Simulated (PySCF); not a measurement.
**C₁₈H₄₀Si₁₆: NMR shielding calculation**

The run: NMR shielding calculation of C₁₈H₄₀Si₁₆. Method and program: GIAO KT3/pcSseg-1 NMR shielding, non-relativistic, gas phase (PySCF 2.14.0).

The geometry comes from this level: GFN2-xTB. Figures and captions count atoms from 1; the log counts them from 0 in places.

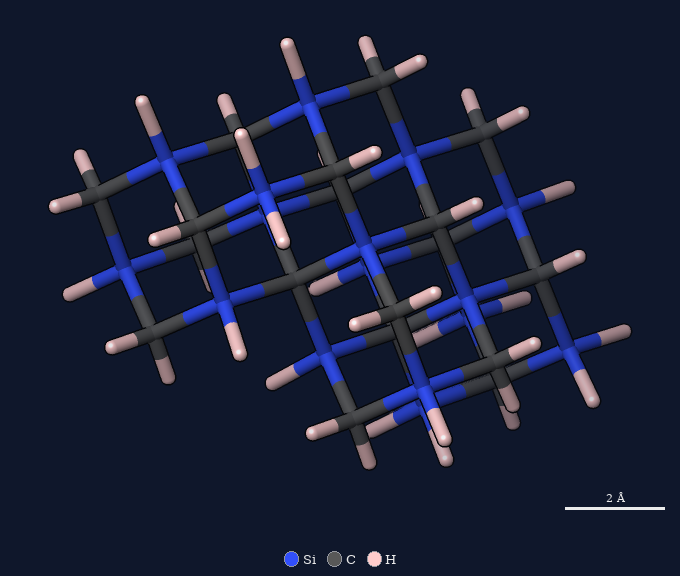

Fig. 1: The input geometry (stick view, seen at an oblique angle). Bond lengths as drawn: C–H 1.09 Å, C–Si 1.89 to 1.92 Å and H–Si 1.48 to 1.49 Å.

## Input file
```
{"job": {"kind": "nmr", "xc": "KT3", "basis": "pcSseg-1", "pop": false}, "charge": 0, "multiplicity": 1}
Si    -2.456405    -0.275348    -0.238595
Si    -0.237701    -2.491753    -0.238054
Si    -2.464768    -2.492127    -2.445909
Si    -0.258561    -0.279569    -2.440719
C     -1.381174    -1.369932    -3.529582
C     -1.355945    -3.568107    -1.343995
C     -3.552050    -1.361043    -1.373479
Si    -2.441908    -0.287753    -4.663152
Si    -4.660686    -0.288647    -2.472602
Si    -0.234735    -0.268817     1.973638
C     -1.318290    -1.360673     0.843895
Si    -0.257882     1.928351    -0.233086
Si    -2.427843     1.913360    -2.462973
C     -1.348634     0.831487    -1.341812
C     -3.517112     0.787206    -3.534401
Si    -2.469520     1.931906     1.995282
C     -1.362941     2.994246     0.883417
C     -1.373137     0.810462     3.058696
C     -3.534247     0.808502     0.902470
Si     1.961555    -0.267615    -0.234716
C      0.833317    -1.352040    -1.320108
Si     1.992252    -0.289275     4.182663
Si     1.973267    -2.484955     1.984143
Si     4.186822    -0.280582     1.967137
C      3.050535    -1.363544     0.898124
C      0.873430    -3.562586     0.877240
C      0.899702    -1.353700     3.065177
Si     4.199345     1.938369    -0.255968
C      3.102906     0.813937    -1.314876
C      5.265497     0.827081     0.856689
Si     1.977062     1.926732     1.963896
C      3.099960     2.999563     0.867192
C      3.054502     0.792407     3.051476
C      0.858703     0.845179     0.865362
H     -3.311119    -3.381131    -3.288792
H      0.593288     0.545307    -3.346184
H     -0.747314    -2.000303    -4.152642
H     -1.970699    -4.224090    -0.733112
H     -0.748620    -4.218130    -1.968781
H     -4.192080    -1.984994    -0.750112
H     -3.279087    -1.113448    -5.558744
H     -1.597598     0.550413    -5.539058
H     -5.523106    -1.129546    -3.330658
H     -5.582526     0.547332    -1.674303
H     -1.945477    -1.986631     1.479031
H      0.542257     2.832929    -1.110429
H     -1.592602     2.771617    -3.332193
H     -3.305538     2.832151    -1.701660
H     -4.140366     1.424136    -4.161098
H     -3.328720     2.789343     2.853652
H     -1.975798     3.646100     0.267897
H     -0.741290     3.641542     1.494693
H     -1.992725     0.180164     3.691619
H     -0.767919     1.412449     3.729316
H     -4.166341     0.179122     1.523930
H     -4.205177     1.410699     0.297344
H      1.466604    -1.969017    -1.956264
H      2.847197    -1.137647     5.038842
H      1.193328     0.538104     5.110159
H      2.821381    -3.366455     2.833731
H      5.080634    -1.120736     2.807797
H      3.673901    -1.996623     0.266844
H      0.261428    -4.215917     1.492784
H      1.494198    -4.214663     0.268986
H      0.272547    -1.977834     3.700201
H      5.064055     2.794558    -1.108449
H      3.721693     0.185811    -1.951079
H      2.494382     1.417983    -1.980343
H      5.919228     0.208286     0.246959
H      5.916811     1.439846     1.475127
H      1.204099     2.831991     2.862158
H      2.483907     3.661191     0.265273
H      3.720369     3.638740     1.490719
H      3.679701     1.424694     3.681178
```

The first line tells a small driver script what to run in PySCF; the rest is the geometry in Å.

Machine: 4 CPU threads, shared host.

Launch command:
```bash
OMP_NUM_THREADS=4 python <driver script> task.json out
```

## Log
```
start: PBE on a coarse grid of 64093 points
cycle   1  E = -5337.7109539231  dE =  4.412e+00  |g| = 1.894e+00  |ddm| = 9.464e+00
cycle   2  E = -5335.8629947455  dE =  1.848e+00  |g| = 3.149e+00  |ddm| = 5.836e+00
cycle   3  E = -5338.4638698008  dE = -2.601e+00  |g| = 7.002e-01  |ddm| = 5.086e+00
cycle   4  E = -5338.6022440687  dE = -1.384e-01  |g| = 1.688e-01  |ddm| = 1.625e+00
cycle   5  E = -5338.6078028018  dE = -5.559e-03  |g| = 9.340e-02  |ddm| = 3.853e-01
cycle   6  E = -5338.6101195714  dE = -2.317e-03  |g| = 1.868e-02  |ddm| = 1.575e-01
cycle   7  E = -5338.6102039038  dE = -8.433e-05  |g| = 8.511e-03  |ddm| = 4.337e-02
final grid: 518335 points
cycle   8  E = -5390.9169619925  dE = -1.306e-01  |g| = 4.874e-01  |ddm| = 1.707e+00
cycle   9  E = -5390.9250632090  dE = -8.101e-03  |g| = 2.407e-01  |ddm| = 6.532e-01
cycle  10  E = -5390.9285514268  dE = -3.488e-03  |g| = 6.030e-02  |ddm| = 2.825e-01
cycle  11  E = -5390.9295402430  dE = -9.888e-04  |g| = 1.459e-02  |ddm| = 1.113e-01
cycle  12  E = -5390.9296011821  dE = -6.094e-05  |g| = 3.095e-03  |ddm| = 3.098e-02
cycle  13  E = -5390.9296032134  dE = -2.031e-06  |g| = 1.343e-03  |ddm| = 7.937e-03
cycle  14  E = -5390.9296056813  dE = -2.468e-06  |g| = 3.870e-04  |ddm| = 2.453e-03
cycle  15  E = -5390.9296010623  dE =  4.619e-06  |g| = 1.299e-04  |ddm| = 9.457e-04
cycle  16  E = -5390.9296028159  dE = -1.754e-06  |g| = 3.780e-05  |ddm| = 2.962e-04
converged SCF energy = -5390.9296028159

GIAO shielding tensors (ppm)
atom      isotropic    diamagn.    paramagn.     s11        s22        s33       span
  0 Si     367.745     884.580    -516.835    359.441    371.649    372.145     12.704
  1 Si     371.549     884.317    -512.768    369.351    370.944    374.352      5.001
  2 Si     378.726     885.255    -506.529    351.558    384.613    400.007     48.450
  3 Si     382.643     886.930    -504.287    353.401    386.932    407.596     54.195
  4 C      182.788     265.398     -82.610    169.615    178.945    199.803     30.188
  5 C      172.356     260.799     -88.443    169.239    173.058    174.771      5.532
  6 C      177.592     264.765     -87.173    165.172    177.902    189.701     24.528
  7 Si     398.523     883.222    -484.699    374.773    376.285    444.510     69.737
  8 Si     400.973     883.449    -482.476    373.520    379.699    449.700     76.179
  9 Si     369.625     884.631    -515.006    362.792    372.153    373.932     11.140
 10 C      165.634     266.193    -100.559    159.329    166.784    170.789     11.460
 11 Si     390.536     887.904    -497.368    359.933    401.015    410.660     50.727
 12 Si     403.397     887.154    -483.757    370.681    387.310    452.200     81.518
 13 C      177.876     269.190     -91.314    171.094    174.262    188.272     17.179
 14 C      193.068     264.236     -71.168    178.470    183.571    217.162     38.692
 15 Si     381.600     886.794    -505.194    355.120    394.346    395.333     40.213
 16 C      187.318     263.599     -76.280    183.844    187.313    190.798      6.954
 17 C      178.150     262.444     -84.293    173.421    178.159    182.871      9.450
 18 C      177.692     262.791     -85.099    172.874    177.618    182.583      9.709
 19 Si     370.082     883.768    -513.686    362.856    371.542    375.850     12.994
 20 C      168.309     266.350     -98.041    159.520    169.116    176.291     16.770
 21 Si     404.283     884.732    -480.449    375.513    383.193    454.143     78.629
 22 Si     381.497     885.865    -504.368    354.509    386.730    403.251     48.742
 23 Si     379.770     884.498    -504.728    352.580    385.267    401.463     48.883
 24 C      174.453     264.861     -90.409    167.534    173.880    181.945     14.411
 25 C      172.961     261.107     -88.146    170.032    173.647    175.203      5.172
 26 C      178.882     264.966     -86.083    166.107    180.704    189.836     23.730
 27 Si     383.008     884.699    -501.691    357.750    393.243    398.031     40.281
 28 C      178.200     260.922     -82.722    173.154    178.784    182.663      9.509
 29 C      179.905     258.241     -78.336    172.148    181.131    186.438     14.290
 30 Si     384.483     886.900    -502.417    353.998    394.091    405.360     51.362
 31 C      183.681     260.827     -77.146    179.099    182.828    189.117     10.018
 32 C      184.543     266.266     -81.722    174.869    179.105    199.656     24.787
 33 C      170.737     268.388     -97.651    164.206    170.014    177.991     13.785
 34 H       26.301      31.212      -4.911     21.928     24.103     32.873     10.945
 35 H       26.193      36.478     -10.284     21.665     27.164     29.751      8.086
 36 H       32.338      34.415      -2.076     26.720     29.833     40.461     13.740
 37 H       31.688      33.778      -2.090     27.815     29.119     38.130     10.316
 38 H       31.675      33.658      -1.983     27.597     29.193     38.236     10.640
 39 H       32.214      34.925      -2.711     27.809     29.480     39.352     11.543
 40 H       26.907      28.119      -1.212     23.029     23.940     33.753     10.725
 41 H       26.875      28.554      -1.679     23.498     24.269     32.857      9.359
 42 H       26.997      28.179      -1.182     23.156     23.999     33.837     10.682
 43 H       26.750      29.005      -2.255     22.714     25.486     32.050      9.336
 44 H       31.729      39.981      -8.252     29.190     29.963     36.034      6.844
 45 H       26.489      37.628     -11.140     23.037     26.541     29.888      6.851
 46 H       27.086      32.824      -5.738     22.919     26.051     32.286      9.367
 47 H       26.775      34.147      -7.372     22.405     27.040     30.880      8.475
 48 H       32.655      26.231       6.424     27.022     27.378     43.566     16.544
 49 H       26.383      30.118      -3.735     22.291     23.140     33.720     11.429
 50 H       31.558      35.406      -3.848     26.196     29.587     38.892     12.696
 51 H       31.504      35.915      -4.411     26.022     30.182     38.307     12.285
 52 H       31.930      35.513      -3.583     27.819     29.297     38.672     10.853
 53 H       30.824      36.742      -5.918     25.922     29.726     36.825     10.903
 54 H       31.878      35.255      -3.377     27.821     29.230     38.583     10.762
 55 H       30.802      35.986      -5.184     25.908     29.443     37.057     11.149
 56 H       31.860      39.364      -7.505     27.908     30.772     36.900      8.993
 57 H       27.102      29.598      -2.496     23.031     24.230     34.046     11.015
 58 H       26.834      30.406      -3.571     22.854     25.372     32.277      9.423
 59 H       26.398      32.102      -5.703     22.101     24.186     32.908     10.807
 60 H       26.433      30.419      -3.987     22.263     24.279     32.756     10.493
 61 H       32.008      36.668      -4.660     27.653     29.952     38.419     10.766
 62 H       31.709      34.153      -2.444     27.814     29.072     38.242     10.428
 63 H       31.719      34.149      -2.429     27.736     29.068     38.355     10.619
 64 H       32.288      35.591      -3.303     27.840     29.468     39.557     11.717
 65 H       26.449      28.769      -2.320     22.539     23.216     33.592     11.053
 66 H       31.864      35.296      -3.432     27.266     30.009     38.318     11.053
 67 H       30.809      38.460      -7.651     25.647     30.583     36.197     10.550
 68 H       31.725      30.205       1.520     27.316     28.554     39.305     11.989
 69 H       31.698      27.659       4.039     27.412     27.961     39.723     12.311
 70 H       26.242      35.456      -9.215     22.887     25.976     29.862      6.975
 71 H       31.310      35.972      -4.662     25.850     30.939     37.140     11.291
 72 H       31.904      30.538       1.366     27.531     28.047     40.132     12.601
 73 H       32.327      30.823       1.503     26.789     28.835     41.357     14.568
```

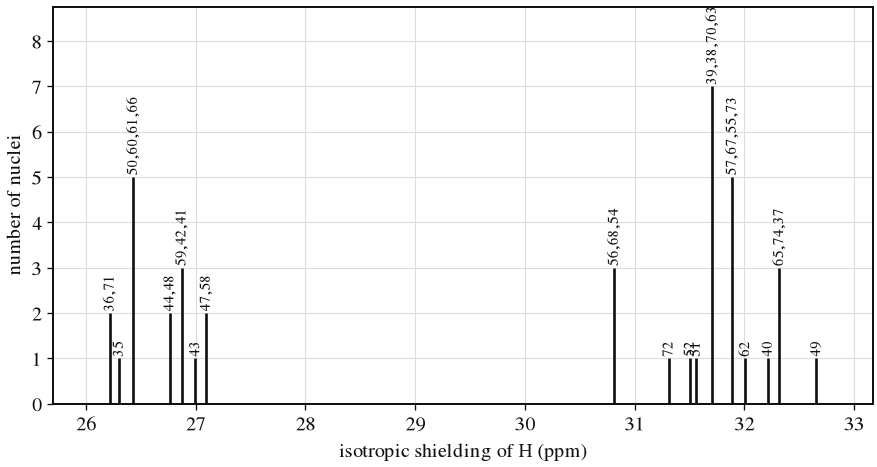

Fig. 2: Isotropic shieldings of the hydrogen nuclei in this fixed geometry, labelled by atom number; shielding grows to the right, so chemical shift grows to the left. The least shielded is H36 (26.2 ppm), the most shielded H49 (32.7 ppm).

## Summary

- outcome: converged
- total energy: −5390.929603 hartree
- HOMO: −6.00 eV
- LUMO: −1.23 eV
- dipole moment: 1.39 D
- isotropic shielding, Si: 367.7 to 404.3 ppm
- isotropic shielding, C: 165.6 to 193.1 ppm
- isotropic shielding, H: 26.2 to 32.7 ppm
- wall time: 2.6 min (CPU time 8.9 min)
- peak memory: 2.9 GiB

Hardware: 4 threads of Arm Neoverse N1. The machine was shared with other jobs.
